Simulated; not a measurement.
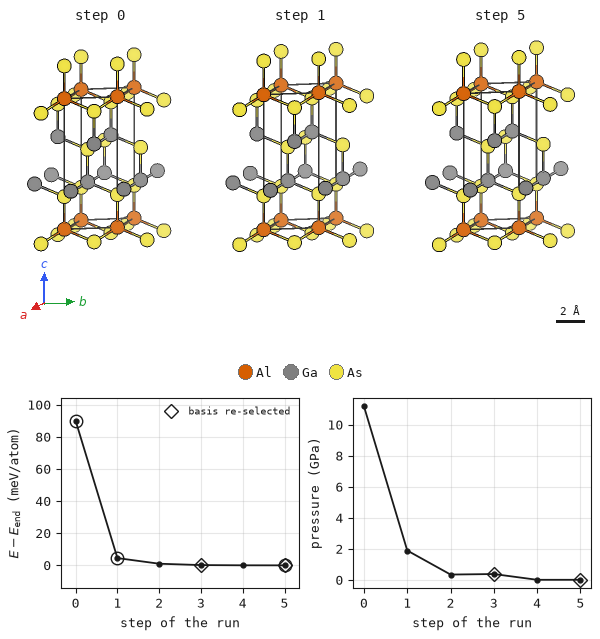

Frames of a relaxation of crystalline AlGa2As3 (a generated structure, set up in P3m1) (coarse preliminary run), marked on the history of the run. Style: ball-and-stick. Shown: the cell of the calculation, slightly off an axis.

Method: DFT PBE, scalar-relativistic, plane waves, PAW.

Input file:
```yaml
crystal:
  lattice:
    - [3.8843796, 0.0, 0.0]
    - [-1.9421898, 3.36397141, 0.0]
    - [0.0, 0.0, 9.51474799]
  atoms:
    - { symbol: Al, position: [0.0, 0.0, 0.0] }
    - { symbol: Ga, position: [0.33333333, 0.66666667, 0.66666667] }
    - { symbol: Ga, position: [0.66666667, 0.33333333, 0.33333333] }
    - { symbol: As, position: [0.33333333, 0.66666667, 0.91666667] }
    - { symbol: As, position: [0.66666667, 0.33333333, 0.58333333] }
    - { symbol: As, position: [0.0, 0.0, 0.25] }
basis:
  ecutwfc: 420
kpoints:
  mp_grid: { grid: [6, 6, 2] }
hamiltonian:
  xc: pbe
scf:
  occupations: { method: gaussian, width: 0.1 }
  lower_state_search: "off"
output:
  forces: true
  stress: true
  eigenvalues: true
relax:
  adjacent_minimum: "off"
  f_tol: 0.04
  max_steps: 70
  cell: { stress_tol: 0.4 }
```

Launched with:
```bash
dft run input.yaml --threads 1 --pin off --max-ram 2560MiB --backend cpu --events-out ev --progress --plain --runs-dir out
```

Describe the path.

After 3 accepted moves (5 points after the start) the energy has fallen by 90.0 meV per atom. The largest force component goes from 0.11 to 0.0065 eV/Å. The pressure goes from 11.18 to 0.02 GPa. The SCF was repeated twice at an unchanged geometry on a basis and grid sized afresh for the cell, which shifted the energy by 0.8 meV per atom at most. As4 moves most relative to the cell: 0.011 Å along +c. Largest moves by element: As 0.011 Å, Al 0.006 Å, Ga 0.001 Å. The drawn cell changes as follows: a = b 3.884 → 4.061 Å (+4.6 %), c 9.515 → 9.921 Å (+4.3 %); the volume changes by +14.0 %. Among the contacts that change: Ga2–As4 2.379 → 2.491 Å, Ga3–As5 2.379 → 2.482 Å, Al1–As4 2.379 → 2.480 Å. The space group stays P3m1 (No. 156). Energy changes below include the shifts from bases selected anew. From step 0 to 1: volume +10.8 %, energy −85.5 meV per atom. From step 1 to 5: volume +2.9 %, energy −4.5 meV per atom.

```tsv
step	E − E(0), meV/atom	largest force component, eV/Å	pressure, GPa	volume, Å³/atom	note
0	0.00	0.1109	11.18	20.721	
1	-85.50	0.0201	1.90	22.962	
2	-89.01	0.0075	0.35	23.483	
3	-89.85	0.0077	0.39	23.483	same geometry, new basis
4	-90.00	0.0065	0.02	23.618	
5	-90.02	0.0065	0.02	23.618	same geometry, new basis
```

Cost: the PBE cell relaxation behind this (6 atoms in its input) needed 49 s (wall time) on one thread of Arm Neoverse V2, with a peak memory of 0.4 GiB. The host was shared, and the program was a development build.
